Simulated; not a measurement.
# Ti3C2: from a guess to a relaxed structure, part 4 of 4

Aim: relax a trial structure of Ti3C2 and see where it ends.

DFT PBE, scalar-relativistic, plane waves, PAW. The steps go on from the part before.

## 6. Full relaxation

The end of the coarse run is made exact in the group found at a tolerance of 0.06 Å and reduced to its primitive cell.

input.yaml

```yaml
crystal:
  lattice:
    - [5.1760295236, 0.0, 0.0]
    - [-2.5880147618, 4.4825730582, 0.0]
    - [0.0, 0.0, 2.7271743802]
  atoms:
    - { symbol: Ti, position: [0.5, 0.5, 0.5] }
    - { symbol: Ti, position: [0.5, 0.0, 0.5] }
    - { symbol: Ti, position: [0.0, 0.5, 0.5] }
    - { symbol: C, position: [0.0, 0.0, 0.0] }
    - { symbol: C, position: [0.0, 0.0, 0.5] }
basis:
  ecutwfc: 420
kpoints:
  mp_grid: { grid: [12, 12, 14] }
hamiltonian:
  xc: pbe
scf:
  occupations: { method: gaussian, width: 0.1 }
output:
  forces: true
  stress: true
  eigenvalues: true
  write_density: true
  write_potential: true
  elf: true
  volumetric_format: npy
relax:
  adjacent_minimum: "off"
  f_tol: 0.01
  max_steps: 80
  cell: { stress_tol: 0.05 }
```

The run is started by

```console
dft run input.yaml --threads 1 --pin off --max-ram 2560MiB --backend cpu --events-out ev --progress --plain --runs-dir out
```

Standard output:

```text
Warning: RAYON_NUM_THREADS=1 ignored (pool sized by the plan → 1); use --threads N
Engine: dft, x86_64-unknown-linux-gnu
Pseudopotentials: kind: paw
Pseudopotential: Ti, paw, valence charge 12, recommended cutoff 420 eV (normal), Ti.paw
Pseudopotential: C, paw, valence charge 4, recommended cutoff 420 eV (normal), C.paw
Functional definition: PBE
  parameter kappa = 0.804
  parameter beta = 0.06672455060314922
  exchange = pbe_x(kappa = kappa, mu = beta*pi^2/3)
  correlation = pbe_c(beta = beta)
Crystal: 5 atoms, lattice volume = 63.276 Å³
Basis set: ecut = 420 eV, 1251 PW (Γ), exchange–correlation on 72×72×40 points (8 copies of the dense FFT grid, shifted against one another)
Bands: 27, of which v1, the nominal top of the filled ones, is band 22 counted from 1 (21 counted from 0)
Symmetry: 24 space group operations
Space group: P6/mmm (ITA 191), of the structure as read, at distance tolerance 4.0e-5 Å
k-points: 152 of 2016
Non-local potential: Ti, projectors of the file, l = 0: 3, l = 1: 2, l = 2: 3, l = 3: 1
Non-local potential: C, projectors of the file, l = 0: 2, l = 1: 2, l = 2: 1
PAW form: soft (Blöchl's): semilocal exchange-correlation on the pseudo side does not see the compensation charge
PAW one-centre angular grid: Ti, 590 points (default); XC on 64 Gauss nodes
PAW one-centre angular grid: C, 110 points (default); XC on 64 Gauss nodes
Initial density: superposition of atomic densities (neutral atoms: chi_scale 0, normalization atom), corrected by the library's trained network
Initial wavefunctions: pseudopotential atomic-orbital guess
Functional: x = pbe(κ = 0.804, μ = 0.2195149727645171), c = pbe(β = 0.06672455060314922)
SCF iter   1: F=—  HF=-7996.383050 eV  |F-HF|=—  |Δ(HF+E_count)|=         —  Δρ=1.29e-2  dr2=1.90e-1  ethr=1.77e-3  ⟨swp⟩=4.3  Hψ=17027  notcnv=0
preconditioner: auto → Kerker (q_TF=auto, 2.568 Å⁻¹)  [metal: Δε(μ)=0.001 eV  Ē_g=6.187 eV  σ=0.100 eV  W_gap=0.00  n_scr=14 (ndim 8)  ℏωp=20.9 eV  f_vac=0.000  D(μ)=5.30/eV (n_scr^D=68)]
SCF iter   2: F=—  HF=-7996.353033 eV  |F-HF|=—  |Δ(HF+E_count)|=   3.00e-2  Δρ=6.62e-3  dr2=5.31e-2  ethr=4.32e-4  ⟨swp⟩=1.4  Hψ=5396  notcnv=0  defer=1
SCF iter   3: F=—  HF=-7996.343349 eV  |F-HF|=—  |Δ(HF+E_count)|=   9.68e-3  Δρ=1.54e-3  dr2=1.67e-3  ethr=1.21e-4  ⟨swp⟩=2.0  Hψ=5050  notcnv=0  defer=3
SCF iter   4: F=—  HF=-7996.343150 eV  |F-HF|=—  |Δ(HF+E_count)|=   1.99e-4  Δρ=5.20e-4  dr2=1.32e-4  ethr=3.79e-6  ⟨swp⟩=2.0  Hψ=5471  notcnv=0  defer=4
SCF iter   5: F=—  HF=-7996.343144 eV  |F-HF|=—  |Δ(HF+E_count)|=   6.04e-6  Δρ=1.11e-4  dr2=4.76e-6  ethr=3.00e-7  ⟨swp⟩=2.0  Hψ=5548  notcnv=0  defer=4
SCF iter   6: F=—  HF=-7996.343102 eV  |F-HF|=—  |Δ(HF+E_count)|=   4.26e-5  Δρ=2.70e-5  dr2=3.62e-7  ethr=1.08e-8  ⟨swp⟩=2.1  Hψ=5787  notcnv=0  defer=3
SCF iter   7: F=-7996.343102 eV  HF=-7996.343102 eV  |F-HF|=6.98e-9  |Δ(HF+E_count)|=   2.77e-8  Δρ=7.15e-6  dr2=2.12e-8  ethr=2.27e-10  ⟨swp⟩=10.3  Hψ=26884  notcnv=0
SCF 1 converged in 7 iterations: F = -7996.343102 eV  dr2 = 2.12e-8
relax step   1: F+E_penalty+E_count = -7996.34310166 eV  Δ(F+E_penalty+E_count) = +0.000e0 eV  max|allowed force component| = 4.378e-29 eV/Å  Δτ_max = 0.0000 Å  P = +0.012 GPa  Ω = 63.276 Å³  (7 SCF iters, dr2 threshold 1.00e-7 eV, accepted)
Crystal: 5 atoms, lattice volume = 63.424 Å³
Initial density: handed on by an earlier stage of this run
Initial wavefunctions: those handed on with the density
iter 1 solved again at ethr=1.27e-6 eV; its pass at ethr=3.10e-3 eV (dr2=5.61e-4 eV) is discarded
SCF iter   1: F=—  HF=-7996.344226 eV  |F-HF|=—  |Δ(HF+E_count)|=         —  Δρ=8.69e-4  dr2=6.38e-4  ethr=1.27e-6  ⟨swp⟩=2.0  Hψ=22173  notcnv=0
preconditioner: auto → Kerker (q_TF=auto, 2.567 Å⁻¹)  [metal: Δε(μ)=0.005 eV  Ē_g=6.305 eV  σ=0.100 eV  W_gap=0.03  n_scr=14 (ndim 8)  ℏωp=20.9 eV  f_vac=0.000  D(μ)=5.48/eV (n_scr^D=68)]
SCF iter   2: F=—  HF=-7996.344120 eV  |F-HF|=—  |Δ(HF+E_count)|=   1.07e-4  Δρ=4.30e-4  dr2=1.64e-4  ethr=1.27e-6  ⟨swp⟩=1.5  Hψ=4258  notcnv=0
SCF iter   3: F=—  HF=-7996.344031 eV  |F-HF|=—  |Δ(HF+E_count)|=   8.88e-5  Δρ=8.34e-5  dr2=5.41e-6  ethr=3.73e-7  ⟨swp⟩=2.0  Hψ=4884  notcnv=0
iter 4 did not close the SCF: its close was put off for the readings that it lacked (scf_convergence_deferred on its scf_iter line)
SCF iter   4: F=-7996.344029 eV  HF=-7996.344029 eV  |F-HF|=7.83e-8  |Δ(HF+E_count)|=   1.54e-6  Δρ=2.55e-5  dr2=3.33e-7  ethr=1.23e-8  ⟨swp⟩=2.0  Hψ=5461  notcnv=0
iter 5 did not close the SCF: its close was put off for the readings that it lacked (scf_convergence_deferred on its scf_iter line)
SCF iter   5: F=-7996.344029 eV  HF=-7996.344029 eV  |F-HF|=8.97e-10  |Δ(HF+E_count)|=   3.63e-8  Δρ=7.92e-6  dr2=2.62e-8  ethr=7.56e-10  ⟨swp⟩=2.1  Hψ=5261  notcnv=0
SCF iter   6: F=-7996.344029 eV  HF=-7996.344029 eV  |F-HF|=1.03e-10  |Δ(HF+E_count)|=   2.07e-9  Δρ=1.54e-6  dr2=1.14e-9  ethr=5.96e-11  ⟨swp⟩=5.8  Hψ=22861  notcnv=0
SCF 2 converged in 6 iterations: F = -7996.344029 eV  dr2 = 1.14e-9
relax step   2: F+E_penalty+E_count = -7996.34402930 eV  Δ(F+E_penalty+E_count) = -9.276e-4 eV  max|allowed force component| = 2.929e-29 eV/Å  Δτ_max = 0.0000 Å  P = +0.017 GPa  Ω = 63.424 Å³  energy of the carried Pulay correction = -2.420e-4 eV  (6 SCF iters, dr2 threshold 5.00e-7 eV, accepted)
Crystal: 5 atoms, lattice volume = 63.540 Å³
iter 1 solved again at ethr=6.57e-7 eV; its pass at ethr=3.10e-3 eV (dr2=2.89e-4 eV) is discarded
SCF iter   1: F=—  HF=-7996.344204 eV  |F-HF|=—  |Δ(HF+E_count)|=         —  Δρ=6.13e-4  dr2=3.25e-4  ethr=6.57e-7  ⟨swp⟩=2.0  Hψ=21980  notcnv=0
preconditioner: auto → Kerker (q_TF=auto, 2.566 Å⁻¹)  [metal: Δε(μ)=0.002 eV  Ē_g=6.304 eV  σ=0.100 eV  W_gap=0.01  n_scr=14 (ndim 8)  ℏωp=20.8 eV  f_vac=0.000  D(μ)=5.51/eV (n_scr^D=68)]
SCF iter   2: F=—  HF=-7996.344109 eV  |F-HF|=—  |Δ(HF+E_count)|=   9.52e-5  Δρ=3.01e-4  dr2=8.40e-5  ethr=6.57e-7  ⟨swp⟩=1.5  Hψ=4246  notcnv=0
SCF iter   3: F=—  HF=-7996.344088 eV  |F-HF|=—  |Δ(HF+E_count)|=   2.10e-5  Δρ=6.03e-5  dr2=2.93e-6  ethr=1.91e-7  ⟨swp⟩=2.0  Hψ=4890  notcnv=0
iter 4 did not close the SCF: its close was put off for the readings that it lacked (scf_convergence_deferred on its scf_iter line)
SCF iter   4: F=-7996.344087 eV  HF=-7996.344087 eV  |F-HF|=4.25e-8  |Δ(HF+E_count)|=   8.14e-7  Δρ=1.83e-5  dr2=1.75e-7  ethr=6.65e-9  ⟨swp⟩=2.0  Hψ=5450  notcnv=0
iter 5 did not close the SCF: its close was put off for the readings that it lacked (scf_convergence_deferred on its scf_iter line)
SCF iter   5: F=-7996.344087 eV  HF=-7996.344087 eV  |F-HF|=4.37e-10  |Δ(HF+E_count)|=   2.01e-8  Δρ=5.74e-6  dr2=1.39e-8  ethr=3.97e-10  ⟨swp⟩=2.1  Hψ=5330  notcnv=0
SCF iter   6: F=-7996.344087 eV  HF=-7996.344087 eV  |F-HF|=1.09e-10  |Δ(HF+E_count)|=  9.85e-10  Δρ=1.13e-6  dr2=6.67e-10  ethr=3.15e-11  ⟨swp⟩=5.5  Hψ=22669  notcnv=0
SCF 3 converged in 6 iterations: F = -7996.344087 eV  dr2 = 6.67e-10
relax step   3: F+E_penalty+E_count = -7996.34408678 eV  Δ(F+E_penalty+E_count) = -5.748e-5 eV  max|allowed force component| = 3.334e-29 eV/Å  Δτ_max = 0.0000 Å  P = -0.005 GPa  Ω = 63.540 Å³  energy of the carried Pulay correction = -4.260e-4 eV  (6 SCF iters, dr2 threshold 5.00e-7 eV, accepted)
Initial wavefunctions: pseudopotential atomic-orbital guess (no wavefunctions were taken with the density)
iter 1 solved again at ethr=2.33e-8 eV; its pass at ethr=3.10e-3 eV (dr2=1.03e-5 eV) is discarded
SCF iter   1: F=—  HF=-7996.344556 eV  |F-HF|=—  |Δ(HF+E_count)|=         —  Δρ=6.20e-5  dr2=1.10e-7  ethr=2.33e-8  ⟨swp⟩=3.8  Hψ=27726  notcnv=0
preconditioner: auto → Kerker (q_TF=auto, 2.566 Å⁻¹)  [metal: Δε(μ)=0.004 eV  Ē_g=6.295 eV  σ=0.100 eV  W_gap=0.02  n_scr=14 (ndim 8)  ℏωp=20.8 eV  f_vac=0.000  D(μ)=5.52/eV (n_scr^D=68)]
SCF iter   2: F=—  HF=-7996.344521 eV  |F-HF|=—  |Δ(HF+E_count)|=   3.46e-5  Δρ=3.17e-5  dr2=2.72e-8  ethr=2.50e-10  ⟨swp⟩=2.2  Hψ=5598  notcnv=0
SCF iter   3: F=—  HF=-7996.344523 eV  |F-HF|=—  |Δ(HF+E_count)|=   1.78e-6  Δρ=1.14e-6  dr2=2.07e-10  ethr=6.18e-11  ⟨swp⟩=2.0  Hψ=5200  notcnv=0
iter 4 did not close the SCF: its close was put off for the readings that it lacked (scf_convergence_deferred on its scf_iter line)
SCF iter   4: F=-7996.344523 eV  HF=-7996.344523 eV  |F-HF|=0.00e0  |Δ(HF+E_count)|=  9.23e-10  Δρ=2.06e-7  dr2=1.57e-11  ethr=1.00e-12  ⟨swp⟩=2.0  Hψ=5114  notcnv=0
iter 5 did not close the SCF: its close was put off for the readings that it lacked (scf_convergence_deferred on its scf_iter line)
SCF iter   5: F=-7996.344523 eV  HF=-7996.344523 eV  |F-HF|=9.09e-13  |Δ(HF+E_count)|=  6.37e-12  Δρ=3.88e-8  dr2=9.06e-13  ethr=1.00e-12  ⟨swp⟩=1.0  Hψ=4104  notcnv=0
iter 6 did not close the SCF: its close was put off for the readings that it lacked (scf_convergence_deferred on its scf_iter line)
SCF iter   6: F=-7996.344523 eV  HF=-7996.344523 eV  |F-HF|=9.09e-13  |Δ(HF+E_count)|=  9.09e-13  Δρ=1.18e-8  dr2=6.77e-14  ethr=1.00e-12  ⟨swp⟩=1.0  Hψ=4104  notcnv=0
iter 7 did not close the SCF: its close was put off for the readings that it lacked (scf_convergence_deferred on its scf_iter line)
SCF iter   7: F=-7996.344523 eV  HF=-7996.344523 eV  |F-HF|=1.82e-12  |Δ(HF+E_count)|=  9.09e-13  Δρ=3.36e-9  dr2=6.91e-15  ethr=1.00e-12  ⟨swp⟩=1.0  Hψ=4104  notcnv=0
SCF iter   8: F=-7996.344523 eV  HF=-7996.344523 eV  |F-HF|=9.09e-13  |Δ(HF+E_count)|=    0.00e0  Δρ=1.23e-9  dr2=7.07e-16  ethr=1.00e-12  ⟨swp⟩=3.0  Hψ=11077  notcnv=0
SCF 4 converged in 8 iterations: F = -7996.344523 eV  dr2 = 7.07e-16
relax step   4: F+E_penalty+E_count = -7996.34452291 eV  Δ(F+E_penalty+E_count) = -4.361e-4 eV  max|allowed force component| = 3.734e-29 eV/Å  Δτ_max = 0.0000 Å  P = +0.003 GPa  Ω = 63.540 Å³  stress off target by 9.42e-3 GPa  SCF on the basis re-selected at this cell (its energy is not comparable with the rows above)  (8 SCF iters)
basis re-selected at this cell: Δ(F+E_penalty+E_count) = -4.361e-4 eV, ΔP = +0.008 GPa vs the last step (what re-selecting the basis moved, of the pressure what is left beyond the Pulay correction that the steps carried, after the strain that the cell walked since its last selection, with what the two solves' SCF thresholds leave and, on support functions, any second-order correction that the steps lacked; it is no measure of the basis error at this ecutwfc). This SCF's stress stands 9.42e-3 GPa from its target on what of the cell is left free (relax.cell.stress_tol is 5.00e-2 GPa) and its largest allowed force component is 3.73e-29 eV/Å (relax.f_tol is 1.00e-2 eV/Å): within both
SCF converged after 8 iterations
Free energy (F): -7996.344523 eV
Harris-Foulkes:  -7996.344523 eV  (|F-HF|=9.09e-13)
Internal energy: -7996.316933 eV  (E = F + TS)
E sigma→0 (E₀):  -7996.330728 eV
Entropy (-TS):   -0.027590 eV (-5.518 meV/atom)
Fermi energy:    13.745959 eV
--- Per-component energies (eV) ---
  E_band       = -426.176785
  E_kinetic    = 1005.552402
  E_local      = -2672.239180  (includes V_loc(G=0)·N_el)
  E_nonlocal   = 84.730041
  E_hartree    = 1086.991418
  E_xc         = -388.358968
  E_vxc        = -484.895641  (∫ρ·V_xc dr)
  E_paw        = -3345.734263  (= ΣΔE_a)
  E_vpaw       = -533.307583  (= ΣTr[D̂ρ^β])
  E_aug_tail   = 0.000339  (compensation charges beyond the density's cutoff)
  E_ewald      = -3767.258722
  E_smearing   = -0.027590  (= −TS)
  E_closure    = -0.000000  (closes the sum)
  Σ components = -7996.344523   (vs F -7996.344523, Δ=0.00e0)
--- Forces (eV/Å), atoms counted from 1 ---
  atom   1  Ti     0.00000000     0.00000000    -0.00000000
  atom   2  Ti    -0.00000000     0.00000000     0.00000000
  atom   3  Ti     0.00000000     0.00000000     0.00000000
  atom   4  C      0.00000000     0.00000000     0.00000000
  atom   5  C      0.00000000     0.00000000     0.00000000
  max |Σ_I F_I| component: 6.57e-29 eV/Å
--- Stress (GPa, compression-positive) ---
        0.009420       0.000000       0.000000
        0.000000       0.009420       0.000000
        0.000000       0.000000      -0.009361
  P = ⅓ Tr σ = 0.0032 GPa (0.032 kbar)
--- Band table (eV; the first three rows and the last of 152) ---
  k-point 0: bands = ["-42.8534", "-42.6313", "-42.6313", "-19.7137", "-19.4583", "-19.4583", "-18.8309", "-18.7378", "-18.5971", "-18.5971", "-18.4543", "-18.4543", "-4.5128", "3.2166", "5.9848", "5.9848", "9.0357", "11.8351", "11.8351", "12.0111", "13.3300", "13.3300", "13.5176", "15.0411", "15.1151", "15.7205", "15.7205"]
  k-point 1: bands = ["-42.8489", "-42.6272", "-42.6272", "-19.7083", "-19.4537", "-19.4537", "-18.8280", "-18.7733", "-18.6286", "-18.6286", "-18.4517", "-18.4517", "-4.4471", "3.0441", "6.0694", "6.0694", "9.1567", "11.9061", "11.9061", "12.0877", "13.4708", "13.4708", "13.5670", "14.0778", "15.4512", "15.4512", "16.1162"]
  k-point 2: bands = ["-42.8362", "-42.6155", "-42.6155", "-19.6931", "-19.4409", "-19.4409", "-18.8718", "-18.8198", "-18.7160", "-18.7160", "-18.4442", "-18.4442", "-4.2510", "2.5644", "6.3218", "6.3218", "9.4981", "12.0899", "12.0899", "12.3105", "13.1517", "13.6979", "13.9035", "13.9035", "14.7960", "14.7960", "16.2110"]
  k-point 151: bands = ["-42.6549", "-42.6549", "-42.5468", "-19.3196", "-19.3196", "-19.2633", "-19.2127", "-19.1999", "-19.1999", "-18.8885", "-18.8885", "-18.5199", "-1.4674", "-1.4469", "9.4837", "9.4837", "9.9197", "9.9197", "12.0322", "12.0322", "12.7606", "13.8240", "13.8591", "13.8591", "14.9638", "14.9638", "15.6034"]
--- Relaxed structure (3 steps of the walk, 3 accepted, 1 SCFs on fresh bases) ---
  F+E_penalty+E_count = -7996.34452291 eV   max|allowed force component| = 3.734e-29 eV/Å   (the final SCF, on the basis selected at the relaxed cell)
  cell:  # Å, volume = 63.5396 Å³
    - [5.193329876211053, -1.2508202153838584e-33, 0.0]
    - [-2.5966649381055267, 4.497555603031467, -2.1664841641790894e-34]
    - [0.0, -1.3180778162367907e-34, 2.7203344446455726]
  atoms:
    - { symbol: Ti, position: [0.5, 0.5, 0.5] }
    - { symbol: Ti, position: [0.49999999999999994, -1.1636308428974938e-36, 0.5] }
    - { symbol: Ti, position: [2.7755575615628914e-17, 0.5, 0.5] }
    - { symbol: C, position: [-5.0720203791378146e-36, 5.146828728200397e-37, -2.292361953277343e-37] }
    - { symbol: C, position: [-1.3356755565125812e-35, 5.146828728200392e-37, 0.5] }
```

Run time: 68 s. Hardware: 1 thread of Intel Xeon Platinum 8259CL at 2.50GHz (Skylake/Cascade Lake), shared host; peak memory 0.57 GiB.

The steps of the relaxation:

```
step  E - E(step 1) (eV/cell)  largest force component (eV/Å)  pressure (GPa)  volume (Å³)
   1                   0.0000                          0.0000            0.01        63.28
   2                  -0.0009                          0.0000            0.02        63.42
   3                  -0.0010                          0.0000            0.00        63.54
   4                  -0.0014                          0.0000            0.00        63.54
```

Step 1 is the start. Step 4 repeats the geometry before it on a plane-wave basis chosen anew for that cell, so its energy need not be comparable with the rows above.

|  | before | after | change |
| --- | --- | --- | --- |
| a (Å) | 5.176 | 5.193 | +0.3 % |
| b (Å) | 5.176 | 5.193 | +0.3 % |
| c (Å) | 2.727 | 2.720 | -0.3 % |
| volume (Å³/atom) | 12.66 | 12.71 | +0.4 % |
| shortest distance (Å) | 1.364 | 1.360 | -0.3 % |
| space group (0.01 Å) | P6/mmm | P6/mmm | same |

The run keeps the 24 symmetry operations of the start, so it could not have lowered the symmetry.

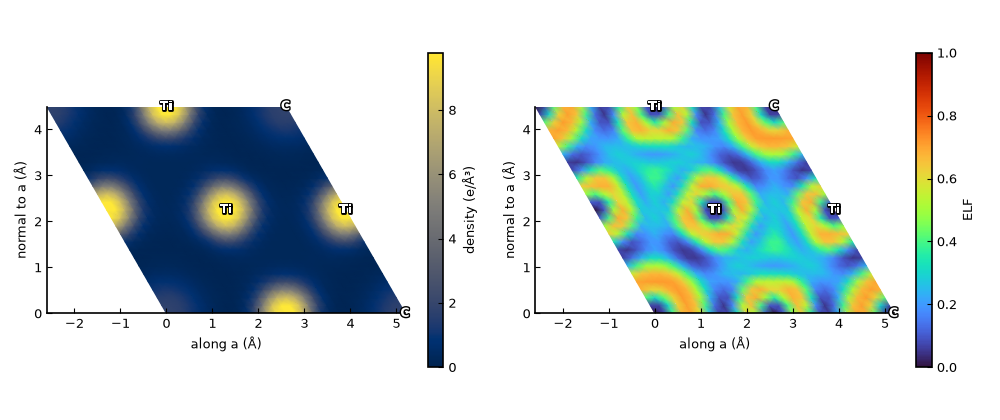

Density (left) and ELF (right) in a lattice plane of the grid's cell (edges 5.19 and 5.19 Å, at 0.500 of the third edge), which holds Ti and C. Only atoms in the plane are labelled. Both are smooth fields of the valence electrons: close to the nuclei they are not physical.

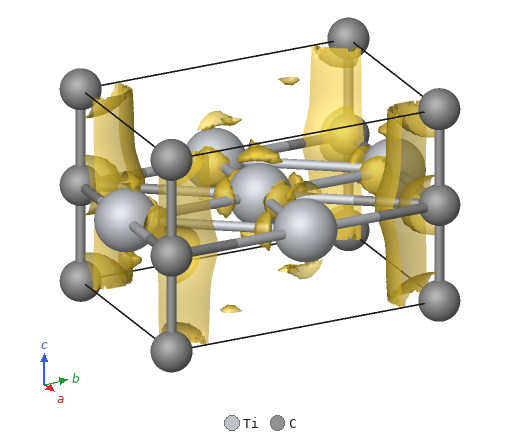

Surface of ELF = 0.65, drawn in one cell.

The highest ELF values outside the cores: 0.87 on the C–C line, 0.6 Å from C; 0.71 in the shell around C, 0.7 Å from C; 0.65 between the atoms, 1.9 Å from Ti.

## 7. Changed: n_extra_bands 4

input.yaml

```yaml
crystal:
  lattice:
    - [5.1933298762, 0.0, 0.0]
    - [-2.5966649381, 4.497555603, 0.0]
    - [0.0, 0.0, 2.7203344446]
  atoms:
    - { symbol: Ti, position: [0.5, 0.5, 0.5] }
    - { symbol: Ti, position: [0.5, 0.0, 0.5] }
    - { symbol: Ti, position: [0.0, 0.5, 0.5] }
    - { symbol: C, position: [0.0, 0.0, 0.0] }
    - { symbol: C, position: [0.0, 0.0, 0.5] }
basis:
  ecutwfc: 420
kpoints:
  mp_grid: { grid: [12, 12, 14] }
hamiltonian:
  xc: pbe
scf:
  occupations: { method: gaussian, width: 0.1 }
  n_extra_bands: 4
output:
  forces: true
  eigenvalues: true
  stress: true
```

The run is started by

```console
dft run input.yaml --threads 1 --pin off --max-ram 2560MiB --backend cpu --events-out ev --progress --plain --runs-dir out
```

Standard output, cut to the lines that bear on the results:

```text
Warning: RAYON_NUM_THREADS=1 ignored (pool sized by the plan → 1); use --threads N
scf.n_extra_bands = 4 over 22 filled bands (N_el = 44.0): the run solves 26 bands
[...]
Pseudopotentials: kind: paw
Pseudopotential: Ti, paw, valence charge 12, recommended cutoff 420 eV (normal), Ti.paw
Pseudopotential: C, paw, valence charge 4, recommended cutoff 420 eV (normal), C.paw
Functional definition: PBE
[...]
Crystal: 5 atoms, lattice volume = 63.540 Å³
[...]
  atom   2  Ti    -0.00000000     0.00000000     0.00000000
  atom   3  Ti     0.00000000     0.00000000     0.00000000
  atom   4  C     -0.00000000     0.00000000     0.00000000
  atom   5  C      0.00000000    -0.00000000     0.00000000
[...]
--- Stress (GPa, compression-positive) ---
        0.009360       0.000000       0.000000
        0.000000       0.009360       0.000000
        0.000000       0.000000      -0.009253
  P = ⅓ Tr σ = 0.0032 GPa (0.032 kbar)
--- Band table (eV; the first three rows and the last of 152) ---
[... band rows left out ...]
[...]
```

Run time: 14 s. Hardware: 1 thread of Intel Xeon Platinum 8259CL at 2.50GHz (Skylake/Cascade Lake), shared host; peak memory 0.53 GiB.

| run | ending | energy change | pressure (GPa) | gap (eV) | force (eV/Å) | cycles | time |
| --- | --- | --- | --- | --- | --- | --- | --- |
| step 6 | converged | 0 | 0.0 | 0.00 | 0.00 | - | 68 s |
| variant | converged | 0.0 meV/atom | 0.0 | 0.00 | 0.00 | 7 | 14 s |

With the changed band count the energy agrees within 0.5 meV/atom.

## 8. Summary of results

What follows sums up all 4 parts. Changes of volume or cell count from the first structure of part 1.

| quantity | value |
| --- | --- |
| symmetry at the end (tolerance 0.05 Å) | space group P6/mmm (No. 191) |
| conventional cell | a = 5.193 Å, b = 5.193 Å, c = 2.720 Å, α = 90.00°, β = 90.00°, γ = 120.00° |
| volume | 12.71 Å³/atom |
| energy over the elements | +0.91 eV/atom |
| gap on the mesh | none (metal) |

**Reading.** The symmetry goes from space group P-6m2 (No. 187) to space group P6/mmm (No. 191), and the volume per atom shrinks by 16.7 % from the first guess. The formation energy is positive, so the separate elements lie lower. No finished test with a distortion of lower symmetry is shown, so the end may be a saddle point. Other magnetic orders were not searched.
